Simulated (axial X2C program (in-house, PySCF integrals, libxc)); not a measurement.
## Relativistic diatomic calculation for AsLi⁻

- system: AsLi⁻, single determinant with M_S = 1/2 and |Λ| = 0 (not the lowest found).
- method: PBE0, spin-free X2C-1e, As dyall-acv3z, Li dyall-av3z (cores contracted) (axial X2C program (in-house, PySCF integrals, libxc))

### Key numbers

| quantity | value |
| --- | --- |
| outcome | converged; a filled level lies above zero |
| bond length rₑ | 2.525 Å |
| ωₑ | 356.1 cm⁻¹ |
| energy at the minimum | −2268.06757 hartree |
| depth below the fragments | 1.54 eV |
| largest ⟨S²⟩ along the curve | 1.76 |
| hardware | 1 thread of Arm Neoverse V2, 24 GiB of memory available, shared host |
| wall time | 8.4 s |
| peak memory | 0.47 GiB |

### Remarks

The highest filled level (PBE0, up to 0.53 eV) lies above zero. That is common for anions, where the functional's self-interaction leaves the outer electrons unbound; only the finite basis holds them, so such levels depend on it. ⟨S²⟩ reaches 1.76 where a pure state of this multiplicity has 0.75, so the determinant is spin-contaminated. Limits: 9 of the 10 points asked for were kept.

### Input file
```
{"zs": [33, 3], "q": -1, "bas": ["dyall-acv3z", "dyall-av3z"], "levels": ["PBE0", "HF", "BLYP"], "cc": true, "r0": 2.54, "thr": -2.0, "nmax": 90, "npts": 10, "nst": 2, "ntry": 6}
```

The line is the task of a batch: nuclear charges, charge, bases, the levels to run, a first guess of the distance and further settings. This report covers PBE0 without spin-orbit coupling. The log is that of the reference distance 2.51 Å.

The run was one of a batch that the task file lists, launched with:
```bash
python <driver script> task.json out
```

### The program's output
```
spin-free X2C-1e  PBE0
basis functions 170  fitting functions 868  grid points 5084
iter        total energy     max residual
   1      -2267.435071977     4.17e+00
   2      -2268.003910634     5.52e-01
   3      -2268.062846356     3.07e-01
   4      -2268.067281301     2.24e-02
   5      -2268.067512897     4.16e-03
   6      -2268.067548172     4.41e-03
   7      -2268.067554149     9.64e-04
   8      -2268.067555209     8.55e-04
   9      -2268.067555707     7.67e-04
  10      -2268.067555926     1.94e-04
  11      -2268.067556021     2.59e-04
  12      -2268.067556052     1.58e-04
  13      -2268.067556067     3.30e-05
  14      -2268.067556071     3.88e-05
  15      -2268.067556073     3.44e-05
  16      -2268.067556074     1.00e-05
converged
one-electron -3204.72834814  Coulomb 1001.88357696  exact exchange -21.14266943  xc functional -64.95204529  nuclear repulsion 20.87192983
```

### The points of the curve

| R (Å) | E (hartree) | dipole (D; origin at the first atom, positive when the second is positive) | highest filled (eV) | lowest empty (eV) |
| --- | --- | --- | --- | --- |
| 2.184 | −2268.057833 | −11.62 | 0.53 | 1.13 |
| 2.284 | −2268.063300 | −11.55 | 0.52 | 1.21 |
| 2.359 | −2268.065733 | −11.48 | 0.51 | 1.26 |
| 2.435 | −2268.067063 | −11.39 | 0.50 | 1.30 |
| 2.510 | −2268.067556 | −11.28 | 0.48 | 1.33 |
| 2.598 | −2268.067297 | −11.14 | 0.46 | 1.36 |
| 2.686 | −2268.066383 | −10.99 | 0.44 | 1.38 |
| 2.799 | −2268.064538 | −10.78 | 0.41 | 1.39 |
| 2.937 | −2268.061623 | −10.51 | 0.37 | 1.41 |

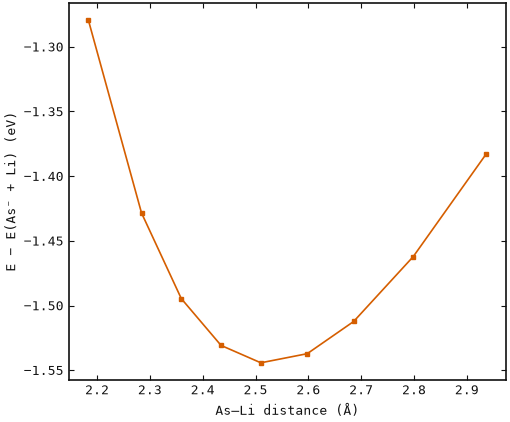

*Energy at 9 bond lengths, for one set of occupations held fixed; the line joins the points.*

A polynomial of degree 6 through 9 points gives rₑ = 2.525 Å, ωₑ = 356.1 cm⁻¹, ωₑxₑ = 3.4 cm⁻¹ and Bₑ = 0.4122 cm⁻¹. The minimum lies 1.54 eV below As⁻ + Li, each computed as one determinant at the same level.

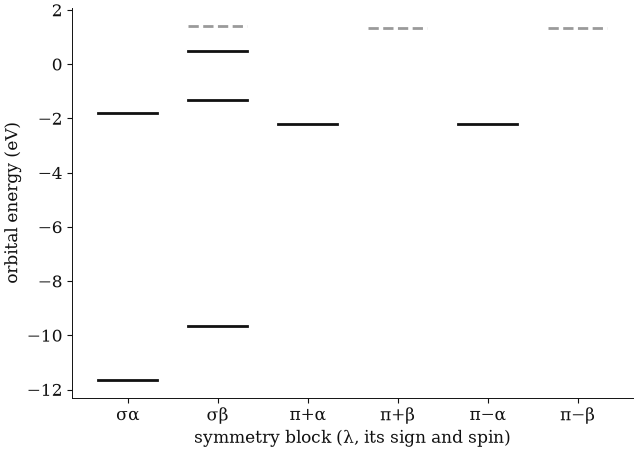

*Orbital energies near the frontier at 2.51 Å, filled (solid) and empty (dashed); a label such as π−α means λ = −1 and α spin.*

The highest filled orbital (σβ; 56 % Li s, 33 % Li p) lies at 0.48 eV, the lowest empty one (π−β; 66 % Li p, 32 % As p) at 1.33 eV. A filled level above zero is held only by the finite basis .
